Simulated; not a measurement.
**CCSD(T)/6-31G(d) (spherical functions) run of C6H12 (cis-4-Methyl-2-pentene)**

What is the energy change on altering one bond length of C6H12 (cis-4-Methyl-2-pentene) at CCSD(T)/6-31G* (spherical functions)? 

The calculation is run with an electronic-structure code.

29 further runs of the same task are left out: 29 set aside as unsound or not needed. Runs told in other sessions of the task aren't counted.

## (1) The structure to begin with

C6H12: 18 atoms, total charge 0, spin state singlet. SMILES: `C/C=C\C(C)C`. The shape is that of a PBE0-D4/def2-TZVP optimisation. This is one conformer, not always the lowest.

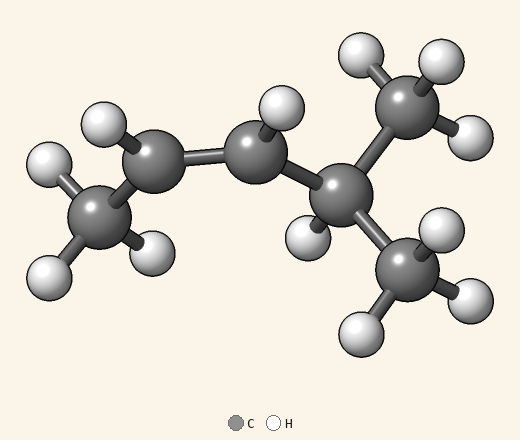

The structure, seen from a chosen angle (carbon grey, hydrogen white).

## (2) A single-point energy at CCSD(T)/6-31G(d) (spherical functions)

input.yaml

```yaml
crystal:
  periodic: [false, false, false]
  atoms:
    - symbol: C
      position_ang: [1.246440, -1.936650, -0.997750]
    - symbol: C
      position_ang: [1.663220, -0.680150, -0.310810]
    - symbol: C
      position_ang: [0.880010, 0.277490, 0.176940]
    - symbol: C
      position_ang: [-0.615120, 0.345760, 0.164700]
    - symbol: C
      position_ang: [-1.082920, 1.569170, -0.619110]
    - symbol: C
      position_ang: [-1.155190, 0.380110, 1.591960]
    - symbol: H
      position_ang: [1.670340, -1.985420, -2.005930]
    - symbol: H
      position_ang: [0.164380, -2.034520, -1.084530]
    - symbol: H
      position_ang: [1.621320, -2.813910, -0.460770]
    - symbol: H
      position_ang: [2.737830, -0.546660, -0.204310]
    - symbol: H
      position_ang: [1.364960, 1.131200, 0.650620]
    - symbol: H
      position_ang: [-1.014530, -0.545910, -0.327910]
    - symbol: H
      position_ang: [-2.174290, 1.634770, -0.627320]
    - symbol: H
      position_ang: [-0.697160, 2.487970, -0.166630]
    - symbol: H
      position_ang: [-0.733000, 1.534310, -1.652960]
    - symbol: H
      position_ang: [-0.771760, 1.253440, 2.128650]
    - symbol: H
      position_ang: [-0.857590, -0.510650, 2.149170]
    - symbol: H
      position_ang: [-2.246940, 0.439640, 1.595970]
basis:
  gaussian: {orbitals: 6-31G_st_-spherical.json}
correlation: {method: ccsd_t, frozen_orbitals: {C: 1, H: 0}}
accuracy: high
scf: {omitted_lower_state_checks: [cluster_reference, increment]}
```

The basis set 6-31G* is read from a file made from the Basis Set Exchange's data (not shown).

The run is started by

```
$ dft run input.yaml --threads 1 --pin off --max-ram 3480MiB --events-out events.jsonl --progress --plain --runs-dir runs
```

What it wrote, shortened:

```text
Warning: RAYON_NUM_THREADS=1 ignored (pool sized by the plan → 1); use --threads N
Functional definition: HF
  name "HF"
[...]
2809 factors; integrals over basis functions are off by at most 3.1e-9 eV
[...]
mean field -6372.22925513 eV, -234.1751058738 hartree, gradient 2.0e-8 eV, S^2 0.000000; 0 other end points of the search recorded, 0 dependent functions left out
6 core orbitals not correlated: weight in the atoms' cores, before any rotation towards them, 1.000 or more for the frozen orbitals, at most 0.000 for the correlated occupied ones
reference -6372.22925513 eV, -234.1751058738 hartree; 18, 18 occupied and 84, 84 virtual orbitals, 2809 factors
second order -21.06640369 eV of doubles, -0.00000000 eV of singles
cycle   1  -22.26049379 eV  change    -1.2e0 eV  update   1.0e-1
[...]
cycle  19  -23.04087367 eV  change   -4.3e-9 eV  update   2.2e-9
perturbative correction -0.72039842 eV, -0.0264741537 hartree
Total energy: -6395.99052722 eV, -235.0483165173 hartree
Checks for a lower state left out: cluster_reference, increment
```

It took 95 s on 1 thread of Arm Neoverse V1, shared host; peak memory 1.1 GiB.

## (3) The distorted shape, same level

in.yaml

```yaml
crystal:
  periodic: [false, false, false]
  atoms:
    - symbol: C
      position_ang: [1.034505, -1.912267, -0.493695]
    - symbol: C
      position_ang: [1.451285, -0.655767, 0.193245]
    - symbol: C
      position_ang: [0.668075, 0.301873, 0.680995]
    - symbol: C
      position_ang: [-0.827055, 0.370143, 0.668755]
    - symbol: C
      position_ang: [-1.294855, 1.593553, -0.115055]
    - symbol: C
      position_ang: [-1.367125, 0.404493, 2.096015]
    - symbol: H
      position_ang: [1.670340, -1.985420, -2.005930]
    - symbol: H
      position_ang: [-0.047555, -2.010137, -0.580475]
    - symbol: H
      position_ang: [1.409385, -2.789527, 0.043285]
    - symbol: H
      position_ang: [2.525895, -0.522277, 0.299745]
    - symbol: H
      position_ang: [1.153025, 1.155583, 1.154675]
    - symbol: H
      position_ang: [-1.226465, -0.521527, 0.176145]
    - symbol: H
      position_ang: [-2.386225, 1.659153, -0.123265]
    - symbol: H
      position_ang: [-0.909095, 2.512353, 0.337425]
    - symbol: H
      position_ang: [-0.944935, 1.558693, -1.148905]
    - symbol: H
      position_ang: [-0.983695, 1.277823, 2.632705]
    - symbol: H
      position_ang: [-1.069525, -0.486267, 2.653225]
    - symbol: H
      position_ang: [-2.458875, 0.464023, 2.100025]
basis:
  gaussian: {orbitals: 6-31G_st_-spherical.json}
correlation: {method: ccsd_t, frozen_orbitals: {C: 1, H: 0}}
accuracy: high
scf: {omitted_lower_state_checks: [cluster_reference, increment]}
```

The basis set 6-31G* is read from a file made from the Basis Set Exchange's data (not shown).

The run is started by

```
$ dft run in.yaml --threads 1 --pin off --max-ram 3480MiB --events-out events.jsonl --progress --plain --runs-dir runs
```

What it wrote, shortened:

```text
Warning: RAYON_NUM_THREADS=1 ignored (pool sized by the plan → 1); use --threads N
[... 2 set-up lines as earlier in the session ...]
[...]
2811 factors; integrals over basis functions are off by at most 3.0e-9 eV
[...]
mean field -6369.98995181 eV, -234.0928129948 hartree, gradient 1.9e-8 eV, S^2 0.000000; 0 other end points of the search recorded, 0 dependent functions left out; unrestricted orbitals would lower it
6 core orbitals not correlated: weight in the atoms' cores, before any rotation towards them, 1.000 or more for the frozen orbitals, at most 0.000 for the correlated occupied ones
reference -6369.98995181 eV, -234.0928129948 hartree; 18, 18 occupied and 84, 84 virtual orbitals, 2811 factors
second order -21.24997863 eV of doubles, -0.00000000 eV of singles
cycle   1  -22.46081303 eV  change    -1.2e0 eV  update   1.1e-1
[...]
cycle  23  -23.36097618 eV  change   -1.6e-9 eV  update  8.2e-10
perturbative correction -0.77386145 eV, -0.0284388837 hartree
Total energy: -6394.12478944 eV, -234.9797519184 hartree
Checks for a lower state left out: cluster_reference, increment
```

It took 1.7 min on 1 thread of Arm Neoverse V1, shared host; peak memory 1.1 GiB.

## (4) Summary of results

Level: CCSD(T)/6-31G* (spherical functions), 6 core orbitals frozen.

| quantity | value |
| --- | --- |
| first shape: total energy | -235.04832 Eh |
| first shape: correlation energy (6 core orbitals frozen) | -873.2 mEh |
| first shape: (T) correction | -26.47 mEh |
| first shape: T1 diagnostic | 0.009 |
| distorted shape: total energy | -234.97975 Eh |
| distorted shape: correlation energy (6 core orbitals frozen) | -886.9 mEh |
| distorted shape: (T) correction | -28.44 mEh |
| distorted shape: T1 diagnostic | 0.011 |
| energy change with the C1–H7 bond stretched from 1.095 to 1.642 Å | 1.866 eV |

One bond (distorted shape) is far stretched, which a spin-restricted single reference describes badly; perturbation theory on it can break down and give far too much correlation. With the C1–H7 bond stretched from 1.095 to 1.642 Å the energy rises by 1.87 eV (43 kcal/mol). The first shape isn't relaxed at this level, so the change isn't measured from a minimum. A restricted reference can't describe the breaking bond well at this length. The triples (first shape) make up 3.0 % of the correlation energy. The restricted solution (distorted shape) is unstable to spin breaking: an unrestricted one lies lower. The triples (distorted shape) make up 3.2 % of the correlation energy.
